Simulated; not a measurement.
# Geometry relaxation of C2H2FSi

C2H2FSi, multiplicity 2, computed with HF/3-21G, UHF.

The geometry comes from this level: PBE0-D4/def2-TZVP. Figures and captions count atoms from 1; the log counts them from 0 in places.

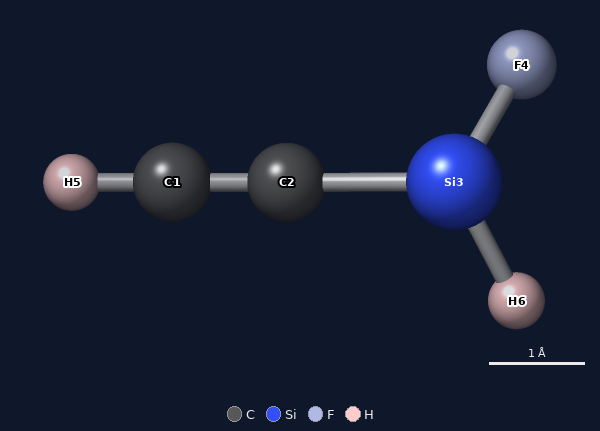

*The structure as given in the input (ball-and-stick view, seen on its broad side; atoms are numbered from 1 in the order of the input).*

Bond lengths as drawn: C–C 1.21 Å, C–H 1.07 Å, C–Si 1.81 Å, F–Si 1.60 Å and H–Si 1.48 Å.

Input
```yaml
crystal:
  periodic: [false, false, false]
  atoms:
    - {symbol: C, position_ang: [0.118100, -0.680000, -1.605700]}
    - {symbol: C, position_ang: [0.120400, -0.213700, -0.490100]}
    - {symbol: Si, position_ang: [0.338300, 0.466700, 1.168800]}
    - {symbol: F, position_ang: [-0.478000, -0.412300, 2.226800]}
    - {symbol: H, position_ang: [0.100300, -1.089200, -2.590300]}
    - {symbol: H, position_ang: [-0.157100, 1.864400, 1.244300]}
basis:
  gaussian: {orbitals: 3-21G.json}
magnetization: {spin_polarized: true, initial_magnetization: 1}
relax: {f_tol: 0.002}
output: {orbitals: {seedname: orbitals}}
hamiltonian: {xc: hf}
```

Command:
```bash
dft run run.yaml --threads 1 --pin off --max-ram 3480MiB --events-out events.jsonl --progress --plain --runs-dir runs
```

Output
```
The last accepted step is kept in runs//last_step.txt (removed where the run ends without a failure and the disk answers)
Functional definition: HF
  name "HF"
  exchange = exact_x
  correlation = 0
579 factors; integrals over basis functions are off by at most 7.5e-4 eV
mean field evaluation 1: about -12589.5671 eV, gradient 2.0e1 eV
mean field evaluation 2: about -12589.5747 eV, gradient 2.0e1 eV
mean field evaluation 4: about -12591.7610 eV, gradient 2.0e0 eV
mean field evaluation 8: about -12591.8247 eV, gradient 2.6e-1 eV
mean field evaluation 16: about -12591.8464 eV, gradient 1.8e-5 eV
mean field evaluation 32: about -12591.6578 eV, gradient 8.2e-1 eV
mean field -12591.84640956 eV, -462.7418204913 hartree, gradient 1.9e-5 eV, S^2 0.857865; 0 other end points of the search recorded, 0 dependent functions left out
the calculation of the forces begins
reference -12591.84640956 eV, -462.7418204913 hartree; 19, 18 occupied and 25, 26 virtual orbitals, 579 factors
relax step   1: F+E_penalty+E_count = -12591.84640956 eV  Δ(F+E_penalty+E_count) = +0.000e0 eV  max|allowed force component| = 1.442e0 eV/Å  Δτ_max = 0.0000 Å  (90 SCF iters, accepted)
these checks for a lower state are left out or cut short: starts, cluster_reference, orbital_swaps, neighbouring_geometries, increment
579 factors; integrals over basis functions are off by at most 7.4e-4 eV
mean field -12591.89440260 eV, -462.7435842031 hartree, gradient 1.6e-5 eV, S^2 0.840681; 0 other end points of the search recorded, 0 dependent functions left out
the calculation of the forces begins
reference -12591.89440260 eV, -462.7435842031 hartree; 19, 18 occupied and 25, 26 virtual orbitals, 579 factors
relax step   2: F+E_penalty+E_count = -12591.89440260 eV  Δ(F+E_penalty+E_count) = -4.799e-2 eV  max|allowed force component| = 4.711e-1 eV/Å  Δτ_max = 0.0454 Å  (46 SCF iters, accepted)
these checks for a lower state are left out or cut short: starts, cluster_reference, orbital_swaps, neighbouring_geometries, increment
579 factors; integrals over basis functions are off by at most 7.4e-4 eV
mean field -12591.90532541 eV, -462.7439856089 hartree, gradient 1.3e-5 eV, S^2 0.829911; 0 other end points of the search recorded, 0 dependent functions left out
the calculation of the forces begins
reference -12591.90532541 eV, -462.7439856089 hartree; 19, 18 occupied and 25, 26 virtual orbitals, 579 factors
relax step   3: F+E_penalty+E_count = -12591.90532541 eV  Δ(F+E_penalty+E_count) = -1.092e-2 eV  max|allowed force component| = 1.305e-1 eV/Å  Δτ_max = 0.0276 Å  (46 SCF iters, accepted)
these checks for a lower state are left out or cut short: starts, cluster_reference, orbital_swaps, neighbouring_geometries, increment
579 factors; integrals over basis functions are off by at most 7.4e-4 eV
mean field evaluation 64: about -12591.8963 eV, gradient 4.9e-1 eV
mean field -12591.90628076 eV, -462.7440207172 hartree, gradient 1.9e-5 eV, S^2 0.828921; 0 other end points of the search recorded, 0 dependent functions left out
the calculation of the forces begins
reference -12591.90628076 eV, -462.7440207172 hartree; 19, 18 occupied and 25, 26 virtual orbitals, 579 factors
relax step   4: F+E_penalty+E_count = -12591.90628076 eV  Δ(F+E_penalty+E_count) = -9.553e-4 eV  max|allowed force component| = 9.331e-2 eV/Å  Δτ_max = 0.0067 Å  (46 SCF iters, accepted)
these checks for a lower state are left out or cut short: starts, cluster_reference, orbital_swaps, neighbouring_geometries, increment
579 factors; integrals over basis functions are off by at most 7.4e-4 eV
mean field -12591.90689842 eV, -462.7440434161 hartree, gradient 2.1e-5 eV, S^2 0.821950; 0 other end points of the search recorded, 0 dependent functions left out
the calculation of the forces begins
reference -12591.90689842 eV, -462.7440434161 hartree; 19, 18 occupied and 25, 26 virtual orbitals, 579 factors
relax step   5: F+E_penalty+E_count = -12591.90689842 eV  Δ(F+E_penalty+E_count) = -6.177e-4 eV  max|allowed force component| = 2.266e-1 eV/Å  Δτ_max = 0.0180 Å  (48 SCF iters, accepted)
these checks for a lower state are left out or cut short: starts, cluster_reference, orbital_swaps, neighbouring_geometries, increment
579 factors; integrals over basis functions are off by at most 7.4e-4 eV
mean field -12591.90725605 eV, -462.7440565587 hartree, gradient 1.6e-5 eV, S^2 0.825927; 0 other end points of the search recorded, 0 dependent functions left out
the calculation of the forces begins
reference -12591.90725605 eV, -462.7440565587 hartree; 19, 18 occupied and 25, 26 virtual orbitals, 579 factors
relax step   6: F+E_penalty+E_count = -12591.90725605 eV  Δ(F+E_penalty+E_count) = -3.576e-4 eV  max|allowed force component| = 2.571e-2 eV/Å  Δτ_max = 0.0044 Å  (45 SCF iters, accepted)
these checks for a lower state are left out or cut short: starts, cluster_reference, orbital_swaps, neighbouring_geometries, increment
579 factors; integrals over basis functions are off by at most 7.4e-4 eV
mean field -12591.90724858 eV, -462.7440562841 hartree, gradient 1.8e-5 eV, S^2 0.825065; 0 other end points of the search recorded, 0 dependent functions left out
the calculation of the forces begins
reference -12591.90724858 eV, -462.7440562841 hartree; 19, 18 occupied and 25, 26 virtual orbitals, 579 factors
relax step   7: F+E_penalty+E_count = -12591.90724858 eV  Δ(F+E_penalty+E_count) = +7.473e-6 eV  max|allowed force component| = 2.278e-2 eV/Å  Δτ_max = 0.0031 Å  (47 SCF iters, rejected (line search))
these checks for a lower state are left out or cut short: starts, cluster_reference, orbital_swaps, neighbouring_geometries, increment
579 factors; integrals over basis functions are off by at most 7.4e-4 eV
mean field evaluation 96: about -12591.9073 eV, gradient 1.0e-4 eV
mean field -12591.90727863 eV, -462.7440573882 hartree, gradient 1.8e-5 eV, S^2 0.825212; 0 other end points of the search recorded, 0 dependent functions left out
the calculation of the forces begins
reference -12591.90727863 eV, -462.7440573882 hartree; 19, 18 occupied and 25, 26 virtual orbitals, 579 factors
relax step   8: F+E_penalty+E_count = -12591.90727863 eV  Δ(F+E_penalty+E_count) = -2.257e-5 eV  max|allowed force component| = 1.384e-3 eV/Å  Δτ_max = 0.0014 Å  (48 SCF iters, accepted)
579 factors; integrals over basis functions are off by at most 7.4e-4 eV
mean field evaluation 128: about -12589.5139 eV, gradient 8.0e0 eV
```

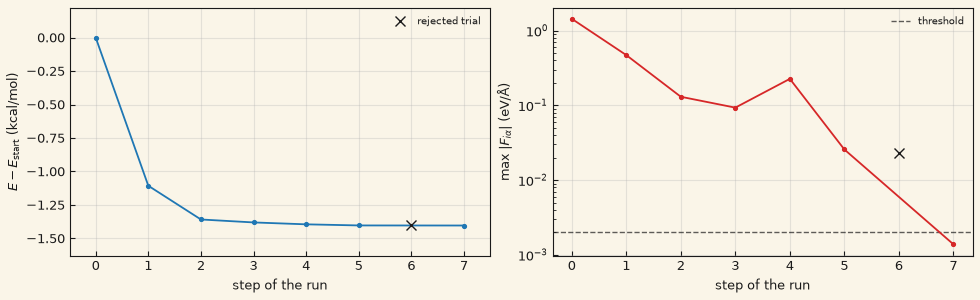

*Progress of the relaxation, step by step (the first geometry is step 0 here and step 1 in the log).*

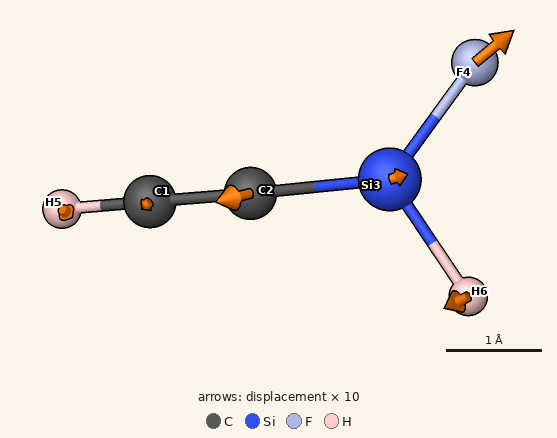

*The starting structure with the displacements as orange arrows, magnified 10 times (ball-and-stick view, seen at a tilt). The two geometries are laid on each other by the best rigid fit.*

F4 moves most after the best rigid fit: 0.055 Å. Largest moves by element: F 0.055 Å, C 0.048 Å, H 0.034 Å, Si 0.021 Å. Among the contacts that change: C2–Si3 1.806 → 1.842 Å, Si3–F4 1.599 → 1.634 Å, C1–H5 1.066 → 1.052 Å, Si3–H6 1.485 → 1.477 Å. Among the angles that change: C1–C2–Si3 173.2° → 176.7°. The energy falls by 1.40 kcal/mol in 7 geometry steps. The largest force component goes from 1.4 to 0.0014 eV/Å. The line search rejected the trial step at point 6 (counted from 0) and went back. (Atoms are counted from 1 in the order of the input.)

```
mean field -12591.90727863 eV, -462.7440573882 hartree, gradient 1.8e-5 eV, S^2 0.825212; 1 other end points of the search recorded, 0 dependent functions left out
the calculation of the forces begins
reference -12591.90727863 eV, -462.7440573882 hartree; 19, 18 occupied and 25, 26 virtual orbitals, 579 factors
Total energy: -12591.90727863 eV, -462.7440573882 hartree
Atom 0 at     0.117441    -0.677074    -1.619462 Å, force     0.001384     0.000978    -0.000078 eV/Å
Atom 1 at     0.162544    -0.212688    -0.512713 Å, force    -0.000423    -0.001050     0.000240 eV/Å
Atom 2 at     0.333036     0.470113     1.189083 Å, force    -0.000037    -0.000770     0.000233 eV/Å
Atom 3 at    -0.492916    -0.426591     2.277532 Å, force     0.000196     0.000214    -0.000193 eV/Å
Atom 4 at     0.081839    -1.079599    -2.591075 Å, force    -0.000839    -0.000210    -0.000092 eV/Å
Atom 5 at    -0.159944     1.861739     1.210436 Å, force    -0.000282     0.000838    -0.000111 eV/Å
Dipole moment:     0.259987     0.135885    -0.380764 e Å
```

Trajectory as extended XYZ (Å, eV, eV/Å), 8 frames, from step=1 to step=8
```
6
Properties=species:S:1:pos:R:3:forces:R:3 step=1 energy=-12591.84641
C     0.1181   -0.6800   -1.6057   -0.1784  -0.0294   0.0181
C     0.1204   -0.2137   -0.4901    0.2038  -0.3925  -1.4424
Si    0.3383    0.4667    1.1688    0.4684   1.1451  -0.1268
F    -0.4780   -0.4123    2.2268   -0.6684  -0.8601   1.1330
H     0.1003   -1.0892   -2.5903    0.0387   0.2209   0.5292
H    -0.1571    1.8644    1.2443    0.1359  -0.0839  -0.1111
6
Properties=species:S:1:pos:R:3:forces:R:3 step=2 energy=-12591.89440
C     0.1198   -0.6800   -1.6196   -0.1416  -0.0180   0.0006
C     0.1216   -0.2125   -0.5107    0.0889  -0.0876  -0.4055
Si    0.3125    0.4679    1.1742    0.4196   0.4711  -0.1067
F    -0.4740   -0.4263    2.2698   -0.3575  -0.3213   0.4513
H     0.1055   -1.0879   -2.5925    0.0350   0.0477   0.0999
H    -0.1434    1.8746    1.2326   -0.0444  -0.0919  -0.0395
6
Properties=species:S:1:pos:R:3:forces:R:3 step=3 energy=-12591.90532
C     0.1192   -0.6754   -1.6230   -0.1083   0.0194   0.0504
C     0.1362   -0.2091   -0.5158    0.1305  -0.0463  -0.0010
Si    0.3298    0.4645    1.1854   -0.0311   0.0772  -0.0121
F    -0.4862   -0.4226    2.2875   -0.0202  -0.0318   0.0169
H     0.0964   -1.0813   -2.5919    0.0200  -0.0178  -0.0693
H    -0.1533    1.8598    1.2115    0.0091  -0.0007   0.0151
6
Properties=species:S:1:pos:R:3:forces:R:3 step=4 energy=-12591.90628
C     0.1192   -0.6768   -1.6232   -0.0832   0.0098   0.0272
C     0.1427   -0.2107   -0.5161    0.0933  -0.0184   0.0135
Si    0.3294    0.4675    1.1861   -0.0319   0.0044   0.0035
F    -0.4878   -0.4241    2.2861    0.0063   0.0073  -0.0245
H     0.0929   -1.0822   -2.5935    0.0175  -0.0022  -0.0225
H    -0.1544    1.8622    1.2145   -0.0020  -0.0010   0.0027
6
Properties=species:S:1:pos:R:3:forces:R:3 step=5 energy=-12591.90690
C     0.1153   -0.6775   -1.6163    0.0041  -0.0833  -0.2266
C     0.1594   -0.2147   -0.5107    0.0153   0.0586   0.1091
Si    0.3339    0.4705    1.1874   -0.0288  -0.0091   0.0632
F    -0.4921   -0.4279    2.2756    0.0178   0.0236  -0.0067
H     0.0847   -1.0771   -2.5907   -0.0101   0.0149   0.0588
H    -0.1592    1.8625    1.2085    0.0018  -0.0046   0.0022
6
Properties=species:S:1:pos:R:3:forces:R:3 step=6 energy=-12591.90726
C     0.1175   -0.6772   -1.6199    0.0042   0.0121   0.0257
C     0.1625   -0.2126   -0.5131   -0.0108  -0.0101  -0.0185
Si    0.3317    0.4700    1.1886    0.0222   0.0034   0.0036
F    -0.4924   -0.4264    2.2784   -0.0082  -0.0038   0.0005
H     0.0822   -1.0798   -2.5913   -0.0008  -0.0039  -0.0091
H    -0.1594    1.8620    1.2111   -0.0065   0.0022  -0.0022
6
Properties=species:S:1:pos:R:3:forces:R:3 step=7 energy=-12591.90725 accepted=F
C     0.1173   -0.6769   -1.6191   -0.0021   0.0011   0.0013
C     0.1623   -0.2122   -0.5124    0.0129  -0.0022  -0.0014
Si    0.3346    0.4704    1.1897   -0.0228  -0.0079  -0.0094
F    -0.4934   -0.4268    2.2763    0.0073   0.0014   0.0035
H     0.0816   -1.0798   -2.5906   -0.0008   0.0018   0.0031
H    -0.1604    1.8612    1.2100    0.0054   0.0057   0.0028
6
Properties=species:S:1:pos:R:3:forces:R:3 step=8 energy=-12591.90728
C     0.1174   -0.6771   -1.6195    0.0014   0.0010  -0.0001
C     0.1625   -0.2127   -0.5127   -0.0004  -0.0010   0.0002
Si    0.3330    0.4701    1.1891    0.0000  -0.0008   0.0002
F    -0.4929   -0.4266    2.2775    0.0002   0.0002  -0.0002
H     0.0818   -1.0796   -2.5911   -0.0008  -0.0002  -0.0001
H    -0.1599    1.8617    1.2104   -0.0003   0.0008  -0.0001
```

Key numbers

- outcome: converged
- total energy: −462.744057 hartree
- basis functions: 44
- largest force: 0.002 eV/Å
- ⟨S²⟩: 0.825
- SCF solution under orbital rotations: stable
- HOMO (either spin): −9.31 eV
- LUMO (either spin): 0.93 eV
- dipole moment: 2.31 D
- hardware: 1 thread of Arm Neoverse V2, 112 GiB of memory available, shared host
- wall time: 6.9 s
- peak memory: 0.11 GiB
